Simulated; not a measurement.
Consider V2Mo in the C11b ordering, space group I4/mmm.

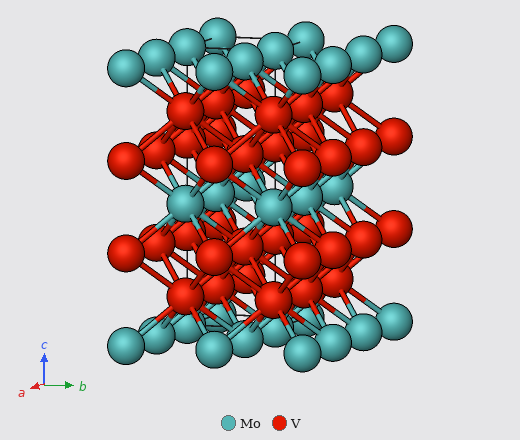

The structure (molybdenum teal, vanadium red). 3×2×1 conventional cells are drawn. Some periodic images of atoms are drawn too.

The structure is tetragonal, space group I4/mmm (No. 139). Conventional cell: a = 3.047 Å, b = 3.047 Å, c = 9.137 Å, α = 90.00°, β = 90.00°, γ = 90.00°. Nearest to Mo lie 8 V at 2.64 Å. V has 4 Mo at 2.64 Å and 4 V at 2.64 Å nearest. Farther neighbours are not listed.

```
Mo V
1.0
     3.04677    0.00000    0.00000
     0.00000    3.04677    0.00000
     1.52339    1.52339    4.56851
Mo V
1 2
Cartesian
  0.0000 0.0000 0.0000
  3.0468 3.0468 3.0478
  1.5234 1.5234 1.5207
```

Level of theory: DFT PBE, scalar-relativistic, plane waves, PAW; PAW set soft_1. Run with cutoff 420 eV, 8×8×8 k-mesh, Fermi-Dirac occupations, smearing width 0.25 eV, 12×12×12 scattering mesh, 2×2×2 q-mesh, PAW set soft 1. This run has no spin polarisation, although V can carry a moment. A wide smearing, an electronic temperature of thousands of kelvin, holds the lattice stable and may only mask the instability. The resistivity is not converged: the component that moves most changes by 47 % between the two finest meshes at 300 K. The structure is a hand-built model.

The structure was built from a prototype and need not be the compound's stable phase.

Question: What does the calculation give for the Eliashberg function α²F against phonon energy?

λ = 2∫α²F(ω)/ω dω weights soft modes most: the lower half of the spectrum holds 15 % of the area but 31 % of λ. Twice the integral of α²F/ω over this curve gives λ = 0.69, half of it from below 24.4 meV. The most distinct maxima of the Eliashberg function α²F (α²F) lie at 25.3, 26.7, 28.3, 30.3 and 32.0 meV, the highest at 32.0 meV.

The Eliashberg function α²F has structure finer than the step of the table below, so its rows give means over 2 meV, whole bins alone (the curve runs from 0.14 to 35.6 meV). Peaks (meV: height): α²F 25.3: 0.506, 26.7: 0.503, 28.3: 0.622, 30.3: 0.584, 32.0: 0.773, 33.7: 0.484; α²F tr 25.0: 0.489, 26.7: 0.569, 28.3: 0.722, 30.3: 0.650, 32.0: 0.826, 33.7: 0.499.

The Eliashberg function α²F by phonon energy; means over each step:

```tsv
phonon energy (meV)	α²F	α²F tr
2	0.00528	5.5e-4
4	0.0207	0.00322
6	0.0352	0.00904
8	0.0551	0.0199
10	0.0740	0.0366
12	0.0874	0.0562
14	0.106	0.0800
16	0.133	0.105
18	0.186	0.148
20	0.192	0.176
22	0.169	0.166
24	0.360	0.355
26	0.445	0.459
28	0.477	0.556
30	0.426	0.486
32	0.631	0.685
34	0.350	0.366
```

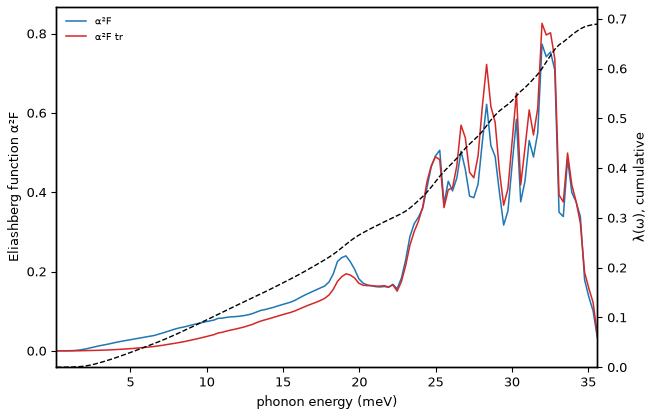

Eliashberg function α²F, plotted against phonon energy. The dashed line is the running λ.

The run (DFPT phonons and electron-phonon coupling, PBE, V2Mo, 3 atoms, k-mesh 8×8×8, cutoff 420 eV, q-mesh 2×2×2, dense mesh 12×12×12) took 2.6 min on 4 threads of Intel Xeon Platinum 8488C (Sapphire Rapids), shared host.

[Logs are printed without paths, hosts, clocks, repeated set-up lines and the standing remarks that a program may print on its own settings, such as how far it seeks lower states.]

[Hosts, paths, dates, database ids (printed as entryN), source tags and the programs' standing remarks are cut or masked in the printed files.]
